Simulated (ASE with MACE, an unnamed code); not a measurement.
# A vacancy of Ru at several sites of (10-13) twin boundary in hcp Ru with 13 % Mo, 0 of 9 solute atoms at the boundaries (70 atoms), part 3 of 4

At which site of (10-13) twin boundary in hcp Ru with 13 % Mo, 0 of 9 solute atoms at the boundaries (70 atoms) does a vacancy of Ru cost least, and what about the site decides it?

unnamed code; Kohn-Sham DFT, PBE, PAW (set soft_2), plane waves.

The cell: 61 Ru and 9 Mo. The cell is under 6 Å thick along one periodic direction.

So far. Step 6 (Vacancy of Ru, site Ru61): The relaxation converged after 5 steps, 0.115 eV below its start, with a largest force component of 0.023 eV/Å.

**7. Vacancy of Ru, site Ru66**

The site has 12 bonded neighbours (Mo2Ru10) at 2.71 Å on average, in the upper grain. 

Input file input.yaml:

```yaml
crystal:
  lattice:
    - [9.23556, 0.0, 0.0]
    - [2.4124, 4.88741, 0.0]
    - [0.0, 0.0, 22.29655]
  atoms:
    [... atom lines 1 to 62 left out ...]
    - { symbol: Ru, position: [0.92133, 0.55969, 0.72728] }
    - { symbol: Mo, position: [0.46029, 0.90784, 0.71835] }
    - { symbol: Ru, position: [0.16262, 0.62756, 0.67543] }
    - { symbol: Ru, position: [0.40795, 0.69286, 0.61957] }
    - { symbol: Ru, position: [0.94941, 0.53907, 0.60573] }
    - { symbol: Ru, position: [0.65607, 0.7586, 0.56043] }
    - { symbol: Ru, position: [0.19328, 0.60638, 0.55772] }
kpoints:
  mp_grid: { grid: [2, 3, 1] }
hamiltonian:
  xc: pbe
scf:
  occupations: { method: fermi_dirac, width: 0.1 }
output:
  forces: true
  eigenvalues: true
relax:
  f_tol: 0.05
  max_steps: 90
```

Command:

```sh
$ dft run input.yaml --threads 6 --pin off --max-ram 102400MiB --backend cuda --events-out ev --progress --plain --runs-dir out
```

Numbers of over 12 decimals in the logs are rounded to 6 here.

The log of the run:

```text
[...]
GPU FFT provider: cuFFT
GPU libraries: cuBLAS 13.8.2, cuFFT 12.4.0, cuSOLVER 12.3.4
Crystal: 69 atoms, lattice volume = 1006.421 Å³
Basis set: ecut = 420 eV, 19611 PW (Γ), exchange–correlation on 128×80×300 points (8 copies of the dense FFT grid, shifted against one another)
Bands: 652, of which v1, the nominal top of the filled ones, is band 543 counted from 1 (542 counted from 0)
Symmetry: 1 space group operations
[...]
k-points: 4 of 6 (time reversal used)
[...]
GPU buffer pool allocated for 384000 grid points (all kernels)
[...]
SCF iter   1: F=—  HF=-397316.415839 eV  |F-HF|=—  |Δ(HF+E_count)|=         —  Δρ=1.15e-2  dr2=5.43e0  ethr=1.77e-3  ⟨swp⟩=5.0  Hψ=8299  notcnv=0  defer=4
[...]
SCF iter   5: F=—  HF=-397316.356625 eV  |F-HF|=—  |Δ(HF+E_count)|=   2.63e-3  Δρ=7.63e-5  dr2=2.78e-4  ethr=4.93e-7  ⟨swp⟩=2.0  Hψ=3560  notcnv=0  defer=4
SCF iter   6: F=-397316.356573 eV  HF=-397316.356605 eV  |F-HF|=3.28e-5  |Δ(HF+E_count)|=   1.97e-5  Δρ=2.63e-5  dr2=3.67e-5  ethr=5.76e-9  ⟨swp⟩=7.0  Hψ=10617  notcnv=0
SCF 1 converged in 6 iterations: F = -397316.356573 eV  dr2 = 3.67e-5
[...]
relax step   1: F+E_penalty+E_count = -397316.35657251 eV  Δ(F+E_penalty+E_count) = +0.000e0 eV  max|allowed force component| = 6.082e-1 eV/Å  Δτ_max = 0.0000 Å  (6 SCF iters, dr2 threshold 6.25e-5 eV, accepted)
[...]
relax step   2: F+E_penalty+E_count = -397316.49792077 eV  Δ(F+E_penalty+E_count) = -1.413e-1 eV  max|allowed force component| = 2.530e-1 eV/Å  Δτ_max = 0.0993 Å  (6 SCF iters, dr2 threshold 2.31e-5 eV, accepted)
[...]
relax step   3: F+E_penalty+E_count = -397316.51746774 eV  Δ(F+E_penalty+E_count) = -1.955e-2 eV  max|allowed force component| = 8.656e-2 eV/Å  Δτ_max = 0.0237 Å  (6 SCF iters, dr2 threshold 4.00e-6 eV, accepted)
[...]
relax step   4: F+E_penalty+E_count = -397316.52016214 eV  Δ(F+E_penalty+E_count) = -2.694e-3 eV  max|allowed force component| = 3.850e-2 eV/Å  Δτ_max = 0.0074 Å  (7 SCF iters, accepted)
SCF converged after 7 iterations
Free energy (F): -397316.520162 eV
[...]
Internal energy: -397314.398907 eV  (E = F + TS)
E sigma→0 (E₀):  -397315.459535 eV
Entropy (-TS):   -2.121255 eV (-30.743 meV/atom)
Fermi energy:    21.652849 eV
[...]
Σ components = -397316.520162   (vs F -397316.520162, Δ=0.00e0)
--- Forces (eV/Å), atoms counted from 1 ---
  atom   1  Ru     0.00165018     0.00299804     0.00145351
  atom   2  Ru    -0.00052270    -0.00102307     0.00782234
  atom   3  Ru     0.00478707    -0.00154949     0.00651097
  atom   4  Ru     0.00306854    -0.00234007     0.00242040
[...]
atom  69  Ru    -0.01651065    -0.01619413     0.01523682
  max |Σ_I F_I| component: 4.41e-6 eV/Å
--- Band table (eV) ---
[...]
--- Relaxed structure (4 steps of the walk, 4 accepted, 0 SCFs on fresh bases) ---
  F+E_penalty+E_count = -397316.52016214 eV   max|allowed force component| = 3.850e-2 eV/Å
  atoms:
    - { symbol: Ru, position: [0.256244, 0.056384, 0.998112] }
    - { symbol: Ru, position: [0.942212, 0.294026, 0.051234] }
    - { symbol: Ru, position: [0.489208, 0.132577, 0.057323] }
    - { symbol: Ru, position: [0.192934, 0.354814, 0.098692] }
[...]
- { symbol: Ru, position: [0.196411, 0.603365, 0.558080] }
```

It took 14 s on 1 × NVIDIA H100 80GB HBM3 with 6 threads of AMD EPYC 7R13 (Zen 3), shared host; peak memory 1.6 GiB; 34 s of CPU time.

That memory is the host's; the program planned 21 GiB on the GPU.

The relaxation converged after 4 steps, 0.164 eV below its start, with a largest force component of 0.038 eV/Å.

The surroundings of the place of the removed atom, after relaxation: 12 atoms, nearest first, with positions taken from that point. Atoms keep their numbers of the cell before the removal, where the removed atom was number 66.

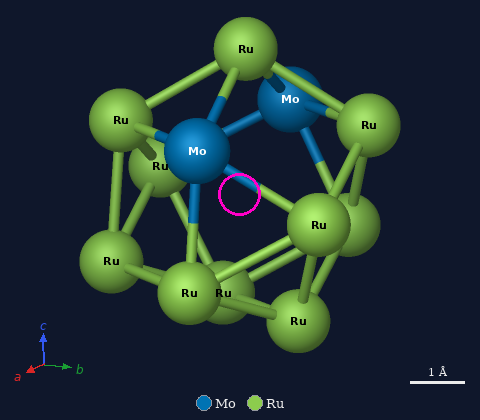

The atoms of the table, within 2.8 Å (arrows a, b, c point along x, y, z); some may hide others. A ring marks the centre wherever it is empty.

```tsv
atom	x	y	z	distance (Å)	bonds
Mo28	2.12	0.37	1.39	2.57	11
Ru32	-2.13	1.08	-0.99	2.58	11
Ru69	-0.93	-0.98	-2.25	2.63	11
Ru63	0.98	-1.96	1.44	2.63	11
Ru34	0.23	1.35	-2.25	2.64	11
Mo64	-2.37	-0.27	1.23	2.68	11
Ru31	-1.20	-2.44	-0.02	2.72	10
Ru31	1.22	2.45	-0.02	2.73	10
Ru68	1.22	-2.10	-1.25	2.74	11
Ru29	-1.20	2.13	1.29	2.76	11
Ru33	2.45	0.32	-1.29	2.78	11
Ru61	-0.18	0.10	2.78	2.79	11
```

The column of bonds counts only the pairs Ru-Ru within 3.18 Å, Ru-Mo within 3.18 Å, Mo-Mo within 3.18 Å; other neighbours, such as metal atoms beside each other in a compound, aren't counted, and periodic images can show an atom twice.

The largest move is 0.11 Å, by Mo28.

**8. Vacancy of Ru, site Ru67**

The site has 12 bonded neighbours (MoRu11) at 2.69 Å on average, in the upper grain. 

Input and log are left out; they have the form of those shown for this kind of step.

Wall time 17 s (1 × NVIDIA H100 80GB HBM3 with 6 threads of AMD EPYC 7R13 (Zen 3), shared host); peak memory 1.6 GiB; 42 s of CPU time.

That memory is the host's; the program planned 21 GiB on the GPU.

The relaxation converged after 5 steps, 0.296 eV below its start, with a largest force component of 0.029 eV/Å.

The surroundings of the place of the removed atom, after relaxation: 12 atoms, nearest first, with positions taken from that point. Atoms keep their numbers of the cell before the removal, where the removed atom was number 67.

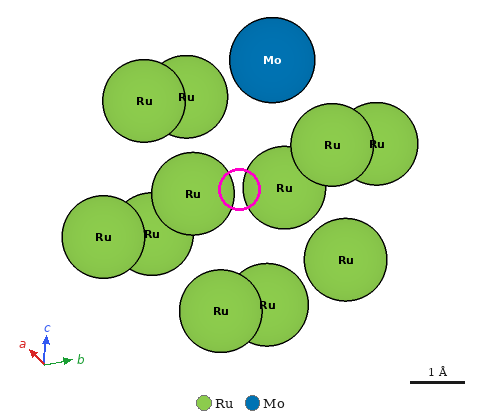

The atoms of the table, within 2.8 Å (arrows a, b, c point along x, y, z); some may hide others. A ring marks the centre wherever it is empty.

```tsv
atom	x	y	z	distance (Å)	bonds
Ru35	-0.94	1.87	-1.30	2.47	10
Mo64	0.95	0.96	2.11	2.51	11
Ru70	-2.12	-0.32	-1.36	2.54	10
Ru31	2.15	-1.04	0.97	2.58	11
Ru29	-0.19	-1.37	2.23	2.62	11
Ru54	0.18	-0.09	-2.63	2.64	11
Ru32	-1.18	-2.37	-0.03	2.65	10
Ru65	-2.43	-0.31	1.24	2.75	11
Ru30	-1.24	2.17	1.23	2.78	11
Ru34	1.27	-2.12	-1.30	2.79	11
Ru69	2.45	0.30	-1.32	2.80	11
Ru32	1.23	2.51	-0.03	2.80	10
```

The column of bonds counts only the pairs Ru-Ru within 3.23 Å, Ru-Mo within 3.23 Å, Mo-Mo within 3.23 Å; other neighbours, such as metal atoms beside each other in a compound, aren't counted, and periodic images can show an atom twice.

The largest move is 0.15 Å, by Ru35.

**9. Vacancy of Ru, site Ru14**

The site has 12 bonded neighbours (Mo3Ru9) at 2.71 Å on average, in the lower grain. 

input.yaml, the sections that differ from step 7:

```yaml
crystal:
  lattice:
    - [9.23556, 0.0, 0.0]
    - [2.4124, 4.88741, 0.0]
    - [0.0, 0.0, 22.29655]
  atoms:
    [... atom lines 1 to 10 left out ...]
    - { symbol: Mo, position: [0.45787, 0.40559, 0.27984] }
    - { symbol: Mo, position: [0.16191, 0.12331, 0.32537] }
    - { symbol: Ru, position: [0.7055, 0.46846, 0.33948] }
    - { symbol: Ru, position: [0.95024, 0.03583, 0.39577] }
    - { symbol: Ru, position: [0.65638, 0.25794, 0.44164] }
    - { symbol: Ru, position: [0.19305, 0.10562, 0.44295] }
    - { symbol: Ru, position: [0.89233, 0.33125, 0.49956] }
    [... atom lines 18 to 69 left out ...]
# kpoints, hamiltonian, scf, output, relax: as in step 7
```

The log of the run:

```text
[...]
GPU FFT provider: cuFFT
GPU libraries: cuBLAS 13.8.2, cuFFT 12.4.0, cuSOLVER 12.3.4
Crystal: 69 atoms, lattice volume = 1006.421 Å³
Basis set: ecut = 420 eV, 19611 PW (Γ), exchange–correlation on 128×80×300 points (8 copies of the dense FFT grid, shifted against one another)
Bands: 652, of which v1, the nominal top of the filled ones, is band 543 counted from 1 (542 counted from 0)
Symmetry: 1 space group operations
[...]
k-points: 4 of 6 (time reversal used)
[...]
GPU buffer pool allocated for 384000 grid points (all kernels)
[...]
SCF iter   1: F=—  HF=-397316.486456 eV  |F-HF|=—  |Δ(HF+E_count)|=         —  Δρ=1.12e-2  dr2=5.58e0  ethr=1.77e-3  ⟨swp⟩=5.0  Hψ=8297  notcnv=0  defer=4
[...]
SCF iter   5: F=—  HF=-397316.435670 eV  |F-HF|=—  |Δ(HF+E_count)|=   1.09e-4  Δρ=7.44e-5  dr2=3.47e-4  ethr=4.02e-7  ⟨swp⟩=2.0  Hψ=4361  notcnv=0  defer=4
SCF iter   6: F=-397316.435633 eV  HF=-397316.435654 eV  |F-HF|=2.14e-5  |Δ(HF+E_count)|=   1.63e-5  Δρ=2.76e-5  dr2=2.62e-5  ethr=5.76e-9  ⟨swp⟩=7.0  Hψ=10592  notcnv=0
SCF 1 converged in 6 iterations: F = -397316.435633 eV  dr2 = 2.62e-5
[...]
relax step   1: F+E_penalty+E_count = -397316.43563251 eV  Δ(F+E_penalty+E_count) = +0.000e0 eV  max|allowed force component| = 7.234e-1 eV/Å  Δτ_max = 0.0000 Å  (6 SCF iters, dr2 threshold 6.25e-5 eV, accepted)
[...]
relax step   2: F+E_penalty+E_count = -397316.62286429 eV  Δ(F+E_penalty+E_count) = -1.872e-1 eV  max|allowed force component| = 5.270e-1 eV/Å  Δτ_max = 0.1256 Å  (6 SCF iters, dr2 threshold 3.27e-5 eV, accepted)
[...]
relax step   3: F+E_penalty+E_count = -397316.68974127 eV  Δ(F+E_penalty+E_count) = -6.688e-2 eV  max|allowed force component| = 3.015e-1 eV/Å  Δτ_max = 0.0407 Å  (6 SCF iters, dr2 threshold 1.74e-5 eV, accepted)
[...]
relax step   4: F+E_penalty+E_count = -397316.70658215 eV  Δ(F+E_penalty+E_count) = -1.684e-2 eV  max|allowed force component| = 8.093e-2 eV/Å  Δτ_max = 0.0442 Å  (6 SCF iters, dr2 threshold 2.97e-5 eV, accepted)
[...]
relax step   5: F+E_penalty+E_count = -397316.70794620 eV  Δ(F+E_penalty+E_count) = -1.364e-3 eV  max|allowed force component| = 3.866e-2 eV/Å  Δτ_max = 0.0047 Å  (6 SCF iters, accepted)
SCF converged after 6 iterations
Free energy (F): -397316.707946 eV
[...]
Internal energy: -397314.633538 eV  (E = F + TS)
E sigma→0 (E₀):  -397315.670742 eV
Entropy (-TS):   -2.074408 eV (-30.064 meV/atom)
Fermi energy:    21.664532 eV
[...]
Σ components = -397316.707946   (vs F -397316.707946, Δ=0.00e0)
--- Forces (eV/Å), atoms counted from 1 ---
  atom   1  Ru     0.00182841     0.00007609     0.00390769
  atom   2  Ru     0.00050234    -0.00037971     0.00674209
  atom   3  Ru     0.00230327    -0.00000178     0.00144647
  atom   4  Ru    -0.00006582     0.00028484     0.00124373
[...]
atom  69  Ru     0.00338549    -0.00060628     0.00226358
  max |Σ_I F_I| component: 1.65e-5 eV/Å
--- Band table (eV) ---
[...]
--- Relaxed structure (5 steps of the walk, 5 accepted, 0 SCFs on fresh bases) ---
  F+E_penalty+E_count = -397316.70794620 eV   max|allowed force component| = 3.866e-2 eV/Å
  atoms:
    - { symbol: Ru, position: [0.256489, 0.057070, 0.998352] }
    - { symbol: Ru, position: [0.940610, 0.295492, 0.052209] }
    - { symbol: Ru, position: [0.486872, 0.135102, 0.057912] }
    - { symbol: Ru, position: [0.189875, 0.357069, 0.099173] }
[...]
- { symbol: Ru, position: [0.195597, 0.603862, 0.556142] }
```

It took 17 s on 1 × NVIDIA H100 80GB HBM3 with 6 threads; peak memory 1.6 GiB; 40 s of CPU time.

That memory is the host's; the program planned 21 GiB on the GPU.

The relaxation converged after 5 steps, 0.272 eV below its start, with a largest force component of 0.039 eV/Å.

The surroundings of the place of the removed atom, after relaxation: 12 atoms, nearest first, with positions taken from that point. Atoms keep their numbers of the cell before the removal, where the removed atom was number 14.

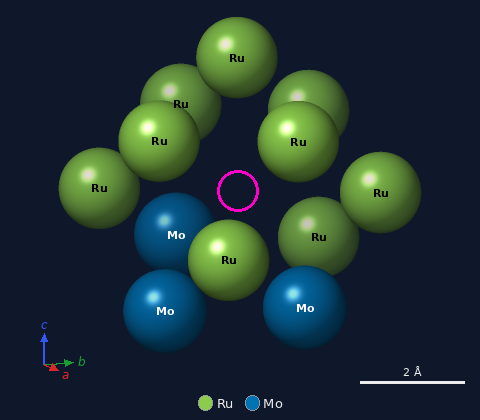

The atoms of the table, within 2.8 Å (arrows a, b, c point along x, y, z); some may hide others. A ring marks the centre wherever it is empty.

```tsv
atom	x	y	z	distance (Å)	bonds
Ru52	-0.97	1.84	1.30	2.45	10
Ru48	2.11	-1.02	-0.95	2.53	11
Ru17	-2.14	-0.35	1.37	2.57	10
Mo11	0.94	1.02	-2.20	2.60	11
Ru19	0.19	-0.10	2.65	2.66	11
Ru49	-1.20	-2.41	0.01	2.69	10
Mo46	-0.17	-1.45	-2.29	2.72	11
Mo12	-2.43	-0.34	-1.23	2.74	11
Ru49	1.21	2.48	0.01	2.76	10
Ru47	-1.24	2.16	-1.25	2.79	11
Ru51	1.26	-2.13	1.32	2.80	11
Ru16	2.47	0.28	1.35	2.83	11
```

The column of bonds counts only the pairs Ru-Ru within 3.23 Å, Ru-Mo within 3.23 Å, Mo-Mo within 3.23 Å; other neighbours, such as metal atoms beside each other in a compound, aren't counted, and periodic images can show an atom twice.

The largest move is 0.17 Å, by Ru52.

**10. Vacancy of Ru, site Ru35**

The site has 11 bonded neighbours (Ru11) at 2.67 Å on average, in the upper grain. 

Input and log are left out; they have the form of those shown for this kind of step.

Run time: 14 s. Hardware: 1 × NVIDIA H100 80GB HBM3 with 6 threads of AMD EPYC 7R13 (Zen 3), shared host; peak memory 1.6 GiB.

That memory is the host's; the program planned 21 GiB on the GPU.

The relaxation converged after 4 steps, 0.227 eV below its start, with a largest force component of 0.040 eV/Å.

**11. Vacancy of Ru, site Ru47**

The site has 12 bonded neighbours (Mo4Ru8) at 2.71 Å on average, in the lower grain. 

Input and log are left out; they have the form of those shown for this kind of step.

It took 14 s on 1 × NVIDIA H100 80GB HBM3 with 6 threads of AMD EPYC 7R13 (Zen 3), shared host; peak memory 1.6 GiB; 35 s of CPU time.

That memory is the host's; the program planned 21 GiB on the GPU.

The relaxation converged after 4 steps, 0.209 eV below its start, with a largest force component of 0.040 eV/Å.

**12. Vacancy of Ru, site Ru57**

The site has 12 bonded neighbours (Ru12) at 2.70 Å on average, in the upper grain. 

input.yaml, the sections that differ from step 9:

```yaml
crystal:
  lattice:
    - [9.23556, 0.0, 0.0]
    - [2.4124, 4.88741, 0.0]
    - [0.0, 0.0, 22.29655]
  atoms:
    [... atom lines 1 to 53 left out ...]
    - { symbol: Ru, position: [0.43101, 0.67564, 0.50124] }
    - { symbol: Ru, position: [0.94653, 0.791, 0.94683] }
    - { symbol: Ru, position: [0.48949, 0.63216, 0.93957] }
    - { symbol: Ru, position: [0.72789, 0.70532, 0.88756] }
    - { symbol: Ru, position: [0.43355, 0.92424, 0.84079] }
    - { symbol: Ru, position: [0.97651, 0.76777, 0.82901] }
    - { symbol: Ru, position: [0.67896, 0.99152, 0.78563] }
    [... atom lines 61 to 69 left out ...]
# kpoints, hamiltonian, scf, output, relax: as in step 9
```

The log of the run:

```text
[...]
GPU FFT provider: cuFFT
GPU libraries: cuBLAS 13.8.2, cuFFT 12.4.0, cuSOLVER 12.3.4
Crystal: 69 atoms, lattice volume = 1006.421 Å³
Basis set: ecut = 420 eV, 19611 PW (Γ), exchange–correlation on 128×80×300 points (8 copies of the dense FFT grid, shifted against one another)
Bands: 652, of which v1, the nominal top of the filled ones, is band 543 counted from 1 (542 counted from 0)
Symmetry: 1 space group operations
[...]
k-points: 4 of 6 (time reversal used)
[...]
GPU buffer pool allocated for 384000 grid points (all kernels)
[...]
SCF iter   1: F=—  HF=-397316.495214 eV  |F-HF|=—  |Δ(HF+E_count)|=         —  Δρ=1.55e-2  dr2=4.83e1  ethr=1.77e-3  ⟨swp⟩=5.0  Hψ=8414  notcnv=0  defer=6
[...]
SCF iter   6: F=—  HF=-397316.182191 eV  |F-HF|=—  |Δ(HF+E_count)|=   5.74e-5  Δρ=4.62e-5  dr2=6.58e-5  ethr=1.01e-7  ⟨swp⟩=2.0  Hψ=4715  notcnv=0  defer=6
SCF iter   7: F=-397316.182178 eV  HF=-397316.182186 eV  |F-HF|=8.16e-6  |Δ(HF+E_count)|=   4.52e-6  Δρ=2.05e-5  dr2=1.53e-5  ethr=5.76e-9  ⟨swp⟩=8.0  Hψ=8233  notcnv=0
SCF 1 converged in 7 iterations: F = -397316.182178 eV  dr2 = 1.53e-5
[...]
relax step   1: F+E_penalty+E_count = -397316.18217829 eV  Δ(F+E_penalty+E_count) = +0.000e0 eV  max|allowed force component| = 6.186e-1 eV/Å  Δτ_max = 0.0000 Å  (7 SCF iters, dr2 threshold 6.25e-5 eV, accepted)
[...]
relax step   2: F+E_penalty+E_count = -397316.34955165 eV  Δ(F+E_penalty+E_count) = -1.674e-1 eV  max|allowed force component| = 2.890e-1 eV/Å  Δτ_max = 0.1046 Å  (6 SCF iters, dr2 threshold 2.39e-5 eV, accepted)
[...]
relax step   3: F+E_penalty+E_count = -397316.38356191 eV  Δ(F+E_penalty+E_count) = -3.401e-2 eV  max|allowed force component| = 1.192e-1 eV/Å  Δτ_max = 0.0226 Å  (6 SCF iters, dr2 threshold 5.22e-6 eV, accepted)
[...]
relax step   4: F+E_penalty+E_count = -397316.38822170 eV  Δ(F+E_penalty+E_count) = -4.660e-3 eV  max|allowed force component| = 1.288e-1 eV/Å  Δτ_max = 0.0579 Å  (8 SCF iters, accepted)
[...]
relax step   5: F+E_penalty+E_count = -397316.39429267 eV  Δ(F+E_penalty+E_count) = -6.071e-3 eV  max|allowed force component| = 5.758e-2 eV/Å  Δτ_max = 0.0130 Å  (6 SCF iters, dr2 threshold 2.83e-6 eV, accepted)
[...]
relax step   6: F+E_penalty+E_count = -397316.39398718 eV  Δ(F+E_penalty+E_count) = +3.055e-4 eV  max|allowed force component| = 8.613e-2 eV/Å  Δτ_max = 0.0385 Å  (7 SCF iters, rejected (line search))
[...]
relax step   7: F+E_penalty+E_count = -397316.39575533 eV  Δ(F+E_penalty+E_count) = -1.463e-3 eV  max|allowed force component| = 2.710e-2 eV/Å  Δτ_max = 0.0192 Å  (6 SCF iters, accepted)
SCF converged after 6 iterations
Free energy (F): -397316.395755 eV
[...]
Internal energy: -397314.238573 eV  (E = F + TS)
E sigma→0 (E₀):  -397315.317164 eV
Entropy (-TS):   -2.157182 eV (-31.264 meV/atom)
Fermi energy:    21.650637 eV
[...]
Σ components = -397316.395755   (vs F -397316.395755, Δ=0.00e0)
--- Forces (eV/Å), atoms counted from 1 ---
  atom   1  Ru     0.00246715     0.00484723    -0.00986191
  atom   2  Ru     0.00920377    -0.00899439     0.00133478
  atom   3  Ru     0.02278892    -0.00592257    -0.00001841
  atom   4  Ru    -0.00432437     0.00096097     0.00014709
[...]
atom  69  Ru     0.00079774    -0.00098851    -0.00073504
  max |Σ_I F_I| component: 3.84e-5 eV/Å
--- Band table (eV) ---
[...]
--- Relaxed structure (7 steps of the walk, 6 accepted, 0 SCFs on fresh bases) ---
  F+E_penalty+E_count = -397316.39575533 eV   max|allowed force component| = 2.710e-2 eV/Å
  atoms:
    - { symbol: Ru, position: [0.253221, 0.054941, 0.996423] }
    - { symbol: Ru, position: [0.942850, 0.290958, 0.051177] }
    - { symbol: Ru, position: [0.492778, 0.129284, 0.056416] }
    - { symbol: Ru, position: [0.197971, 0.351244, 0.095845] }
[...]
- { symbol: Ru, position: [0.192944, 0.605751, 0.558002] }
```

It took 22 s on 1 × NVIDIA H100 80GB HBM3 with 6 threads; peak memory 1.6 GiB; 55 s of CPU time.

That memory is the host's; the program planned 21 GiB on the GPU.

The relaxation converged after 7 steps, 0.214 eV below its start, with a largest force component of 0.027 eV/Å.

The surroundings of the place of the removed atom, after relaxation: 12 atoms, nearest first, with positions taken from that point. Atoms keep their numbers of the cell before the removal, where the removed atom was number 57.

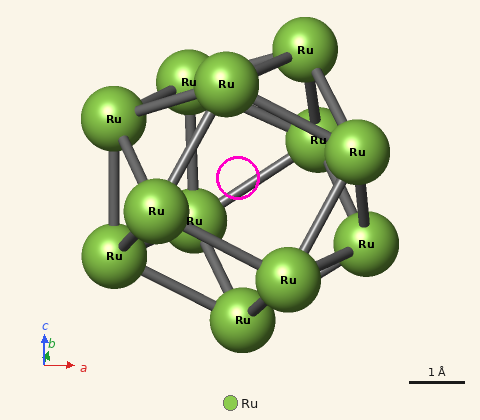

The atoms of the table, within 2.8 Å (arrows a, b, c point along x, y, z); some may hide others. A ring marks the centre wherever it is empty.

```tsv
atom	x	y	z	distance (Å)	bonds
Ru55	-2.28	-0.27	1.06	2.53	8
Ru25	-0.97	1.94	-1.50	2.64	11
Ru20	-1.17	2.09	1.09	2.64	8
Ru1	1.06	0.97	2.22	2.64	11
Ru36	-0.12	-1.43	2.23	2.65	11
Ru59	2.36	0.31	-1.21	2.67	11
Ru60	-2.17	-0.41	-1.52	2.68	11
Ru62	0.18	-0.12	-2.68	2.69	11
Ru24	1.20	-2.08	-1.23	2.69	11
Ru22	-1.22	-2.41	0.03	2.70	10
Ru22	1.19	2.48	0.03	2.75	10
Ru56	2.30	-1.14	1.00	2.75	9
```

The column of bonds counts only the pairs Ru-Ru within 3.18 Å, Ru-Mo within 3.18 Å, Mo-Mo within 3.18 Å; other neighbours, such as metal atoms beside each other in a compound, aren't counted, and periodic images can show an atom twice.

The largest move is 0.15 Å, by Ru55.

[end of part 3 of 4]

[Logs are printed without paths, hosts, clocks, repeated set-up lines and the standing remarks that a program may print on its own settings, such as how far it seeks lower states.]

[Hosts, paths, dates, database ids (printed as entryN), source tags and the programs' standing remarks are cut or masked in the printed files.]
